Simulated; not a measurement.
Run report: BH$_{3}$O$_{2}$, molecular dynamics (part 1 of 5)

The run: molecular dynamics of BH$_{3}$O$_{2}$. Method and program: RKS PBE/def2-SVP.

It belongs to a series of runs on one base structure; here: dynamics from the start. Figures and captions count atoms from 1; the log counts them from 0 in places.

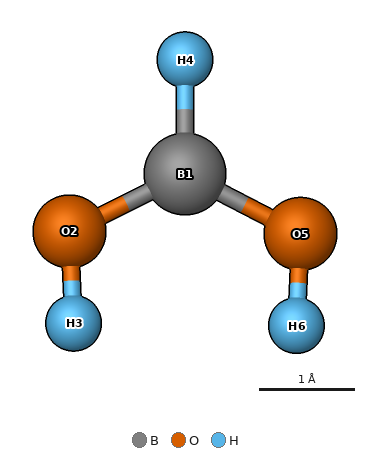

Fig. 1: The starting structure (ball-and-stick view, seen on its broad side; atoms are numbered from 1 in the order of the input).

**Input**
```yaml
crystal:
  periodic: [false, false, false]
  atoms:
    - { symbol: B, position_ang: [-0.004944, -0.06646, -0.01143] }
    - { symbol: O, position_ang: [-0.025305, -0.064065, 1.357934] }
    - { symbol: H, position_ang: [-0.888886, -0.288922, 1.750734] }
    - { symbol: H, position_ang: [1.047884, 0.207777, -0.548595] }
    - { symbol: O, position_ang: [-1.066398, -0.350563, -0.828839] }
    - { symbol: H, position_ang: [-1.893252, -0.565866, -0.359204] }
basis:
  gaussian: { orbitals: def2-SVP }
hamiltonian:
  xc: pbe
md:
  timestep: 0.5
  n_steps: 166
  ensemble: nvt_nose_hoover
  temperature: 1500.0
  initial_velocities: maxwell_boltzmann
  seed: 215745
  nose_hoover: { tau: 100.0, chain_length: 5 }
  masses: [{ species: H, mass: 2.014 }]
```

Machine: 1 thread of Arm Neoverse V2, 24 GiB of memory available, shared host.

Launch command:
```bash
dft run input.yaml --threads 1 --pin off --max-ram 2048MiB --backend cpu --events-out ev --progress --plain --runs-dir out
```

**What the program printed**
```
Engine: dft, aarch64-unknown-linux-gnu
Functional definition: PBE
  parameter kappa = 0.804
  parameter beta = 0.06672455060314922
  exchange = pbe_x(kappa = kappa, mu = beta*pi^2/3)
  correlation = pbe_c(beta = beta)
614 factors; their error is unknown
mean field evaluation 1: about -4805.2916 eV, gradient 6.4e1 eV
mean field evaluation 2: about -4788.9009 eV, gradient 1.1e2 eV
mean field evaluation 4: about -4812.5595 eV, gradient 3.1e0 eV
mean field evaluation 8: about -4812.5675 eV, gradient 2.0e-2 eV
mean field -4812.56753080 eV, -176.8585946816 hartree, gradient 2.5e-5 eV, S^2 0.000000; 0 other end points of the search recorded, 0 dependent functions left out
the calculation of the forces begins
reference -4812.56755760 eV, -176.8585956663 hartree; 12, 12 occupied and 45, 45 virtual orbitals, 614 factors
md step     0: t =     0.00 fs  T =  1500.0 K  F+E_penalty+E_count = -4812.56753080 eV  E_kin = 0.775560 eV  conserved = -4811.79197081 eV  (23 SCF iters)
these checks for a lower state are left out or cut short: starts, cluster_reference, orbital_swaps, neighbouring_geometries, increment
614 factors; their error is unknown
mean field evaluation 16: about -4812.5757 eV, gradient 5.7e-3 eV
mean field -4812.55998394 eV, -176.8583173394 hartree, gradient 2.2e-5 eV, S^2 0.000000; 0 other end points of the search recorded, 0 dependent functions left out
the calculation of the forces begins
reference -4812.56001071 eV, -176.8583183234 hartree; 12, 12 occupied and 45, 45 virtual orbitals, 614 factors
md step     1: t =     0.50 fs  T =  1485.6 K  F+E_penalty+E_count = -4812.55998394 eV  E_kin = 0.768115 eV  conserved = -4811.79186903 eV  (27 SCF iters)
[... from here on the SCF iterations and repeated set-up lines of each step are left out, up to the last step ...]
md step     2: t =     1.00 fs  T =  1444.8 K  F+E_penalty+E_count = -4812.53867576 eV  E_kin = 0.747012 eV  conserved = -4811.79166459 eV  (26 SCF iters)
md step     3: t =     1.50 fs  T =  1383.5 K  F+E_penalty+E_count = -4812.50670592 eV  E_kin = 0.715300 eV  conserved = -4811.79140840 eV  (28 SCF iters)
md step     4: t =     2.00 fs  T =  1309.2 K  F+E_penalty+E_count = -4812.46804826 eV  E_kin = 0.676906 eV  conserved = -4811.79114964 eV  (27 SCF iters)
md step     5: t =     2.50 fs  T =  1229.8 K  F+E_penalty+E_count = -4812.42677874 eV  E_kin = 0.635867 eV  conserved = -4811.79092744 eV  (27 SCF iters)
md step     6: t =     3.00 fs  T =  1152.1 K  F+E_penalty+E_count = -4812.38644590 eV  E_kin = 0.595707 eV  conserved = -4811.79076786 eV  (27 SCF iters)
md step     7: t =     3.50 fs  T =  1081.2 K  F+E_penalty+E_count = -4812.34963987 eV  E_kin = 0.559004 eV  conserved = -4811.79068424 eV  (28 SCF iters)
md step     8: t =     4.00 fs  T =  1019.6 K  F+E_penalty+E_count = -4812.31776149 eV  E_kin = 0.527156 eV  conserved = -4811.79067881 eV  (27 SCF iters)
md step     9: t =     4.50 fs  T =   967.7 K  F+E_penalty+E_count = -4812.29097152 eV  E_kin = 0.500333 eV  conserved = -4811.79074457 eV  (27 SCF iters)
md step    10: t =     5.00 fs  T =   923.7 K  F+E_penalty+E_count = -4812.26829578 eV  E_kin = 0.477576 eV  conserved = -4811.79086581 eV  (27 SCF iters)
md step    11: t =     5.50 fs  T =   884.0 K  F+E_penalty+E_count = -4812.24787345 eV  E_kin = 0.457047 eV  conserved = -4811.79101882 eV  (27 SCF iters)
md step    12: t =     6.00 fs  T =   844.1 K  F+E_penalty+E_count = -4812.22733991 eV  E_kin = 0.436415 eV  conserved = -4811.79117204 eV  (27 SCF iters)
md step    13: t =     6.50 fs  T =   799.5 K  F+E_penalty+E_count = -4812.20433478 eV  E_kin = 0.413355 eV  conserved = -4811.79128745 eV  (28 SCF iters)
md step    14: t =     7.00 fs  T =   746.8 K  F+E_penalty+E_count = -4812.17710145 eV  E_kin = 0.386148 eV  conserved = -4811.79132672 eV  (28 SCF iters)
md step    15: t =     7.50 fs  T =   685.2 K  F+E_penalty+E_count = -4812.14508310 eV  E_kin = 0.354266 eV  conserved = -4811.79126142 eV  (27 SCF iters)
md step    16: t =     8.00 fs  T =   616.5 K  F+E_penalty+E_count = -4812.10934300 eV  E_kin = 0.318772 eV  conserved = -4811.79108910 eV  (27 SCF iters)
md step    17: t =     8.50 fs  T =   546.0 K  F+E_penalty+E_count = -4812.07257444 eV  E_kin = 0.282321 eV  conserved = -4811.79084570 eV  (24 SCF iters)
md step    18: t =     9.00 fs  T =   480.8 K  F+E_penalty+E_count = -4812.03852274 eV  E_kin = 0.248585 eV  conserved = -4811.79060423 eV  (26 SCF iters)
md step    19: t =     9.50 fs  T =   427.7 K  F+E_penalty+E_count = -4812.01086630 eV  E_kin = 0.221158 eV  conserved = -4811.79044899 eV  (26 SCF iters)
md step    20: t =    10.00 fs  T =   391.3 K  F+E_penalty+E_count = -4811.99194442 eV  E_kin = 0.202323 eV  conserved = -4811.79043539 eV  (26 SCF iters)
md step    21: t =    10.50 fs  T =   371.8 K  F+E_penalty+E_count = -4811.98192787 eV  E_kin = 0.192259 eV  conserved = -4811.79055940 eV  (26 SCF iters)
md step    22: t =    11.00 fs  T =   365.7 K  F+E_penalty+E_count = -4811.97887921 eV  E_kin = 0.189092 eV  conserved = -4811.79075910 eV  (26 SCF iters)
md step    23: t =    11.50 fs  T =   367.1 K  F+E_penalty+E_count = -4811.97967785 eV  E_kin = 0.189789 eV  conserved = -4811.79094850 eV  (27 SCF iters)
md step    24: t =    12.00 fs  T =   370.2 K  F+E_penalty+E_count = -4811.98131851 eV  E_kin = 0.191414 eV  conserved = -4811.79105925 eV  (27 SCF iters)
md step    25: t =    12.50 fs  T =   371.7 K  F+E_penalty+E_count = -4811.98196577 eV  E_kin = 0.192159 eV  conserved = -4811.79106537 eV  (27 SCF iters)
md step    26: t =    13.00 fs  T =   370.9 K  F+E_penalty+E_count = -4811.98138310 eV  E_kin = 0.191769 eV  conserved = -4811.79098320 eV  (27 SCF iters)
md step    27: t =    13.50 fs  T =   370.1 K  F+E_penalty+E_count = -4811.98071681 eV  E_kin = 0.191348 eV  conserved = -4811.79085506 eV  (27 SCF iters)
md step    28: t =    14.00 fs  T =   372.8 K  F+E_penalty+E_count = -4811.98186765 eV  E_kin = 0.192751 eV  conserved = -4811.79072889 eV  (27 SCF iters)
md step    29: t =    14.50 fs  T =   382.7 K  F+E_penalty+E_count = -4811.98675355 eV  E_kin = 0.197857 eV  conserved = -4811.79064351 eV  (27 SCF iters)
md step    30: t =    15.00 fs  T =   402.2 K  F+E_penalty+E_count = -4811.99670042 eV  E_kin = 0.207975 eV  conserved = -4811.79062063 eV  (27 SCF iters)
md step    31: t =    15.50 fs  T =   432.2 K  F+E_penalty+E_count = -4812.01208626 eV  E_kin = 0.223482 eV  conserved = -4811.79066469 eV  (27 SCF iters)
md step    32: t =    16.00 fs  T =   471.4 K  F+E_penalty+E_count = -4812.03225143 eV  E_kin = 0.243732 eV  conserved = -4811.79076743 eV  (26 SCF iters)
md step    33: t =    16.50 fs  T =   516.7 K  F+E_penalty+E_count = -4812.05561528 eV  E_kin = 0.267164 eV  conserved = -4811.79091331 eV  (27 SCF iters)
md step    34: t =    17.00 fs  T =   563.9 K  F+E_penalty+E_count = -4812.07991641 eV  E_kin = 0.291537 eV  conserved = -4811.79108420 eV  (27 SCF iters)
md step    35: t =    17.50 fs  T =   607.7 K  F+E_penalty+E_count = -4812.10250876 eV  E_kin = 0.314227 eV  conserved = -4811.79125994 eV  (25 SCF iters)
md step    36: t =    18.00 fs  T =   643.2 K  F+E_penalty+E_count = -4812.12069243 eV  E_kin = 0.332554 eV  conserved = -4811.79141823 eV  (23 SCF iters)
md step    37: t =    18.50 fs  T =   665.6 K  F+E_penalty+E_count = -4812.13208765 eV  E_kin = 0.344162 eV  conserved = -4811.79153172 eV  (27 SCF iters)
md step    38: t =    19.00 fs  T =   672.0 K  F+E_penalty+E_count = -4812.13507587 eV  E_kin = 0.347455 eV  conserved = -4811.79156911 eV  (26 SCF iters)
md step    39: t =    19.50 fs  T =   661.6 K  F+E_penalty+E_count = -4812.12928631 eV  E_kin = 0.342084 eV  conserved = -4811.79150173 eV  (27 SCF iters)
md step    40: t =    20.00 fs  T =   637.0 K  F+E_penalty+E_count = -4812.11601808 eV  E_kin = 0.329353 eV  conserved = -4811.79131713 eV  (26 SCF iters)
md step    41: t =    20.50 fs  T =   604.1 K  F+E_penalty+E_count = -4812.09838218 eV  E_kin = 0.312342 eV  conserved = -4811.79103802 eV  (27 SCF iters)
md step    42: t =    21.00 fs  T =   571.5 K  F+E_penalty+E_count = -4812.08089925 eV  E_kin = 0.295503 eV  conserved = -4811.79073162 eV  (26 SCF iters)
md step    43: t =    21.50 fs  T =   548.5 K  F+E_penalty+E_count = -4812.06842720 eV  E_kin = 0.283596 eV  conserved = -4811.79049696 eV  (26 SCF iters)
md step    44: t =    22.00 fs  T =   541.9 K  F+E_penalty+E_count = -4812.06463524 eV  E_kin = 0.280207 eV  conserved = -4811.79042502 eV  (26 SCF iters)
md step    45: t =    22.50 fs  T =   554.0 K  F+E_penalty+E_count = -4812.07063313 eV  E_kin = 0.286422 eV  conserved = -4811.79054945 eV  (27 SCF iters)
md step    46: t =    23.00 fs  T =   580.9 K  F+E_penalty+E_count = -4812.08447351 eV  E_kin = 0.300353 eV  conserved = -4811.79082334 eV  (27 SCF iters)
md step    47: t =    23.50 fs  T =   614.7 K  F+E_penalty+E_count = -4812.10186314 eV  E_kin = 0.317818 eV  conserved = -4811.79114095 eV  (26 SCF iters)
md step    48: t =    24.00 fs  T =   645.8 K  F+E_penalty+E_count = -4812.11776351 eV  E_kin = 0.333894 eV  conserved = -4811.79138999 eV  (27 SCF iters)
md step    49: t =    24.50 fs  T =   666.5 K  F+E_penalty+E_count = -4812.12811524 eV  E_kin = 0.344590 eV  conserved = -4811.79149864 eV  (26 SCF iters)
md step    50: t =    25.00 fs  T =   673.0 K  F+E_penalty+E_count = -4812.13097710 eV  E_kin = 0.347968 eV  conserved = -4811.79145378 eV  (26 SCF iters)
md step    51: t =    25.50 fs  T =   666.1 K  F+E_penalty+E_count = -4812.12678312 eV  E_kin = 0.344419 eV  conserved = -4811.79129093 eV  (26 SCF iters)
md step    52: t =    26.00 fs  T =   650.2 K  F+E_penalty+E_count = -4812.11784673 eV  E_kin = 0.336188 eV  conserved = -4811.79106986 eV  (25 SCF iters)
md step    53: t =    26.50 fs  T =   631.5 K  F+E_penalty+E_count = -4812.10746501 eV  E_kin = 0.326506 eV  conserved = -4811.79085099 eV  (25 SCF iters)
md step    54: t =    27.00 fs  T =   616.3 K  F+E_penalty+E_count = -4812.09898513 eV  E_kin = 0.318675 eV  conserved = -4811.79067964 eV  (24 SCF iters)
md step    55: t =    27.50 fs  T =   609.9 K  F+E_penalty+E_count = -4812.09508523 eV  E_kin = 0.315356 eV  conserved = -4811.79057918 eV  (26 SCF iters)
md step    56: t =    28.00 fs  T =   615.4 K  F+E_penalty+E_count = -4812.09737993 eV  E_kin = 0.318166 eV  conserved = -4811.79055334 eV  (28 SCF iters)
md step    57: t =    28.50 fs  T =   633.6 K  F+E_penalty+E_count = -4812.10633191 eV  E_kin = 0.327588 eV  conserved = -4811.79059237 eV  (26 SCF iters)
md step    58: t =    29.00 fs  T =   663.6 K  F+E_penalty+E_count = -4812.12137733 eV  E_kin = 0.343084 eV  conserved = -4811.79068059 eV  (28 SCF iters)
md step    59: t =    29.50 fs  T =   702.7 K  F+E_penalty+E_count = -4812.14115495 eV  E_kin = 0.363319 eV  conserved = -4811.79080171 eV  (28 SCF iters)
md step    60: t =    30.00 fs  T =   747.4 K  F+E_penalty+E_count = -4812.16376221 eV  E_kin = 0.386414 eV  conserved = -4811.79093949 eV  (25 SCF iters)
md step    61: t =    30.50 fs  T =   793.4 K  F+E_penalty+E_count = -4812.18701944 eV  E_kin = 0.410209 eV  conserved = -4811.79107593 eV  (26 SCF iters)
md step    62: t =    31.00 fs  T =   836.6 K  F+E_penalty+E_count = -4812.20876438 eV  E_kin = 0.432566 eV  conserved = -4811.79118918 eV  (26 SCF iters)
md step    63: t =    31.50 fs  T =   873.7 K  F+E_penalty+E_count = -4812.22720361 eV  E_kin = 0.451712 eV  conserved = -4811.79125355 eV  (27 SCF iters)
md step    64: t =    32.00 fs  T =   902.5 K  F+E_penalty+E_count = -4812.24130563 eV  E_kin = 0.466633 eV  conserved = -4811.79124675 eV  (27 SCF iters)
md step    65: t =    32.50 fs  T =   923.3 K  F+E_penalty+E_count = -4812.25113231 eV  E_kin = 0.477391 eV  conserved = -4811.79116123 eV  (27 SCF iters)
md step    66: t =    33.00 fs  T =   938.4 K  F+E_penalty+E_count = -4812.25793325 eV  E_kin = 0.485208 eV  conserved = -4811.79101671 eV  (28 SCF iters)
md step    67: t =    33.50 fs  T =   951.9 K  F+E_penalty+E_count = -4812.26382651 eV  E_kin = 0.492151 eV  conserved = -4811.79086335 eV  (27 SCF iters)
md step    68: t =    34.00 fs  T =   967.8 K  F+E_penalty+E_count = -4812.27103490 eV  E_kin = 0.500377 eV  conserved = -4811.79076650 eV  (26 SCF iters)
md step    69: t =    34.50 fs  T =   988.7 K  F+E_penalty+E_count = -4812.28091347 eV  E_kin = 0.511195 eV  conserved = -4811.79077573 eV  (26 SCF iters)
md step    70: t =    35.00 fs  T =  1014.2 K  F+E_penalty+E_count = -4812.29322464 eV  E_kin = 0.524369 eV  conserved = -4811.79089498 eV  (28 SCF iters)
md step    71: t =    35.50 fs  T =  1040.7 K  F+E_penalty+E_count = -4812.30608745 eV  E_kin = 0.538067 eV  conserved = -4811.79107677 eV  (28 SCF iters)
md step    72: t =    36.00 fs  T =  1062.9 K  F+E_penalty+E_count = -4812.31668759 eV  E_kin = 0.549550 eV  conserved = -4811.79124501 eV  (23 SCF iters)
md step    73: t =    36.50 fs  T =  1075.9 K  F+E_penalty+E_count = -4812.32241381 eV  E_kin = 0.556268 eV  conserved = -4811.79133227 eV  (28 SCF iters)
md step    74: t =    37.00 fs  T =  1077.0 K  F+E_penalty+E_count = -4812.32187606 eV  E_kin = 0.556850 eV  conserved = -4811.79130811 eV  (27 SCF iters)
md step    75: t =    37.50 fs  T =  1066.8 K  F+E_penalty+E_count = -4812.31538336 eV  E_kin = 0.551580 eV  conserved = -4811.79118560 eV  (27 SCF iters)
md step    76: t =    38.00 fs  T =  1048.7 K  F+E_penalty+E_count = -4812.30477221 eV  E_kin = 0.542242 eV  conserved = -4811.79100842 eV  (27 SCF iters)
md step    77: t =    38.50 fs  T =  1028.0 K  F+E_penalty+E_count = -4812.29276183 eV  E_kin = 0.531495 eV  conserved = -4811.79083014 eV  (26 SCF iters)
md step    78: t =    39.00 fs  T =  1009.8 K  F+E_penalty+E_count = -4812.28214265 eV  E_kin = 0.522086 eV  conserved = -4811.79069575 eV  (26 SCF iters)
md step    79: t =    39.50 fs  T =   998.3 K  F+E_penalty+E_count = -4812.27508126 eV  E_kin = 0.516159 eV  conserved = -4811.79063051 eV  (26 SCF iters)
md step    80: t =    40.00 fs  T =   995.8 K  F+E_penalty+E_count = -4812.27271143 eV  E_kin = 0.514854 eV  conserved = -4811.79063885 eV  (26 SCF iters)
md step    81: t =    40.50 fs  T =  1002.2 K  F+E_penalty+E_count = -4812.27503968 eV  E_kin = 0.518197 eV  conserved = -4811.79070937 eV  (26 SCF iters)
md step    82: t =    41.00 fs  T =  1015.9 K  F+E_penalty+E_count = -4812.28109287 eV  E_kin = 0.525243 eV  conserved = -4811.79082378 eV  (26 SCF iters)
md step    83: t =    41.50 fs  T =  1033.4 K  F+E_penalty+E_count = -4812.28918534 eV  E_kin = 0.534331 eV  conserved = -4811.79096316 eV  (26 SCF iters)
md step    84: t =    42.00 fs  T =  1050.9 K  F+E_penalty+E_count = -4812.29720543 eV  E_kin = 0.543367 eV  conserved = -4811.79111166 eV  (26 SCF iters)
md step    85: t =    42.50 fs  T =  1063.9 K  F+E_penalty+E_count = -4812.30286958 eV  E_kin = 0.550079 eV  conserved = -4811.79125552 eV  (26 SCF iters)
md step    86: t =    43.00 fs  T =  1068.1 K  F+E_penalty+E_count = -4812.30395407 eV  E_kin = 0.552251 eV  conserved = -4811.79137964 eV  (26 SCF iters)
md step    87: t =    43.50 fs  T =  1059.8 K  F+E_penalty+E_count = -4812.29854988 eV  E_kin = 0.547981 eV  conserved = -4811.79146455 eV  (26 SCF iters)
md step    88: t =    44.00 fs  T =  1036.7 K  F+E_penalty+E_count = -4812.28538178 eV  E_kin = 0.536003 eV  conserved = -4811.79148631 eV  (26 SCF iters)
md step    89: t =    44.50 fs  T =   998.1 K  F+E_penalty+E_count = -4812.26418286 eV  E_kin = 0.516054 eV  conserved = -4811.79142280 eV  (26 SCF iters)
md step    90: t =    45.00 fs  T =   946.1 K  F+E_penalty+E_count = -4812.23602451 eV  E_kin = 0.489197 eV  conserved = -4811.79126586 eV  (24 SCF iters)
md step    91: t =    45.50 fs  T =   885.6 K  F+E_penalty+E_count = -4812.20341186 eV  E_kin = 0.457902 eV  conserved = -4811.79103620 eV  (25 SCF iters)
md step    92: t =    46.00 fs  T =   823.3 K  F+E_penalty+E_count = -4812.16993515 eV  E_kin = 0.425699 eV  conserved = -4811.79078920 eV  (27 SCF iters)
md step    93: t =    46.50 fs  T =   766.5 K  F+E_penalty+E_count = -4812.13940420 eV  E_kin = 0.396321 eV  conserved = -4811.79060202 eV  (28 SCF iters)
md step    94: t =    47.00 fs  T =   720.6 K  F+E_penalty+E_count = -4812.11467713 eV  E_kin = 0.372571 eV  conserved = -4811.79054037 eV  (28 SCF iters)
md step    95: t =    47.50 fs  T =   687.3 K  F+E_penalty+E_count = -4812.09667420 eV  E_kin = 0.355362 eV  conserved = -4811.79062340 eV  (27 SCF iters)
md step    96: t =    48.00 fs  T =   664.3 K  F+E_penalty+E_count = -4812.08409249 eV  E_kin = 0.343446 eV  conserved = -4811.79081099 eV  (28 SCF iters)
md step    97: t =    48.50 fs  T =   646.0 K  F+E_penalty+E_count = -4812.07400848 eV  E_kin = 0.333988 eV  conserved = -4811.79102363 eV  (28 SCF iters)
md step    98: t =    49.00 fs  T =   626.1 K  F+E_penalty+E_count = -4812.06307760 eV  E_kin = 0.323724 eV  conserved = -4811.79118165 eV  (28 SCF iters)
md step    99: t =    49.50 fs  T =   599.9 K  F+E_penalty+E_count = -4812.04875401 eV  E_kin = 0.310149 eV  conserved = -4811.79123829 eV  (28 SCF iters)
md step   100: t =    50.00 fs  T =   565.2 K  F+E_penalty+E_count = -4812.03003419 eV  E_kin = 0.292254 eV  conserved = -4811.79119014 eV  (28 SCF iters)
md step   101: t =    50.50 fs  T =   523.4 K  F+E_penalty+E_count = -4812.00754852 eV  E_kin = 0.270626 eV  conserved = -4811.79106723 eV  (27 SCF iters)
md step   102: t =    51.00 fs  T =   477.8 K  F+E_penalty+E_count = -4811.98313397 eV  E_kin = 0.247052 eV  conserved = -4811.79091325 eV  (27 SCF iters)
md step   103: t =    51.50 fs  T =   433.0 K  F+E_penalty+E_count = -4811.95917598 eV  E_kin = 0.223873 eV  conserved = -4811.79076752 eV  (27 SCF iters)
md step   104: t =    52.00 fs  T =   393.4 K  F+E_penalty+E_count = -4811.93799492 eV  E_kin = 0.203389 eV  conserved = -4811.79065439 eV  (27 SCF iters)
md step   105: t =    52.50 fs  T =   362.6 K  F+E_penalty+E_count = -4811.92144656 eV  E_kin = 0.187456 eV  conserved = -4811.79058119 eV  (27 SCF iters)
md step   106: t =    53.00 fs  T =   343.0 K  F+E_penalty+E_count = -4811.91077620 eV  E_kin = 0.177337 eV  conserved = -4811.79054340 eV  (27 SCF iters)
md step   107: t =    53.50 fs  T =   336.0 K  F+E_penalty+E_count = -4811.90665965 eV  E_kin = 0.173734 eV  conserved = -4811.79053223 eV  (27 SCF iters)
```

The PBE/def2-SVP dynamics run behind this (6 atoms in its input) took 2.2 min (wall time) on one thread of Arm Neoverse V2. The machine was shared, and the program was a development build.
